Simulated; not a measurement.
# Atoms in AlP

AlP in the cubic space group Pm3̄m, a = 3.121 Å. This is the relaxed structure, by PBE.

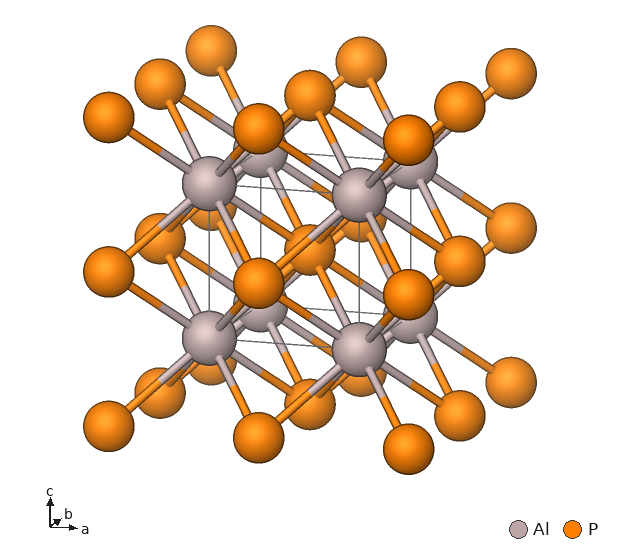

The frame is the conventional cell. Atoms beyond the cell are drawn where they complete the neighbours of those inside.

**By how many P atoms is Al surrounded, and in which shape?** Eight P, at the corners of a regular cube, 2.70 Å away.

**And seen from P: to which atoms is it bound?** To eight Al.

**Which formula do these two numbers give?** Each Al has 8 bonds to P and each P has 8 to Al, so there is 8/8 = 1 P for each Al: AlP.

The structure was constructed for the calculation and doesn't come from an experiment.

Run time: 1.7 s on 4 threads of Arm Neoverse V2, shared host (cell relaxation, PBE, AlP, 2 atoms, k-mesh 12×12×12, cutoff 420 eV).
